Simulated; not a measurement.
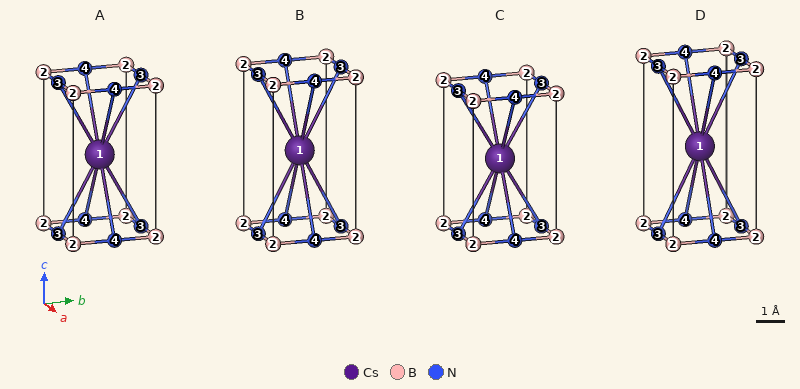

4 geometries from one relaxation of a crystal of CsBN$_{2}$ (a generated structure, set up in P4/mmm) (coarse preliminary run), in shuffled order. A ball-and-stick model of the cell of the calculation, seen slightly off an axis.

All numbers below come from DFT PBE, scalar-relativistic, plane waves, PAW. Settings: plane-wave cutoff 420 eV; k-point mesh 6 × 6 × 4; occupations gaussian; smearing width 0.1 eV; no spin polarisation; cell and atoms relaxed; force threshold 0.04 eV/Å; at most 70 steps.

Question: Put them in the order of the run, from the start to the converged end.

Answer: D, B, A, C. They are steps 0, 1, 2, 5, at +116 meV per atom, +60.9 meV per atom, +17.6 meV per atom relative to the last. The energy falls by 116 meV per atom in 4 accepted moves (5 points after the start). All forces vanish by symmetry, so only the cell relaxes. The pressure goes from −5.08 to −0.06 GPa. The SCF was repeated once at an unchanged geometry on a basis and grid sized afresh for the cell, which shifted the energy by 1.7 meV per atom at most. No atom moves by more than 0.005 Å relative to the cell. The drawn cell changes as follows: a = b 3.227 → 3.233 Å (+0.2 %), c 6.337 → 5.416 Å (−14.5 %); the volume changes by −14.2 %. Among the contacts that change: Cs1–N3 3.555 → 3.154 Å, Cs1–Cs1 3.227 → 3.233 Å. Bond angles that change, for instance: Cs1–N3–Cs1 126.0° → 118.3°. The space group stays P4/mmm (No. 123).

The PBE cell relaxation behind this (4 atoms in its input) took 14 s of wall time on one thread of Intel Xeon Platinum 8259CL (Skylake/Cascade Lake), with a peak memory of 0.42 GiB. The command was `dft run input.yaml --threads 1 --pin off --max-ram 2048MiB --backend cpu --events-out ev --progress --plain --runs-dir out`. The host was shared, and the program was a development build.
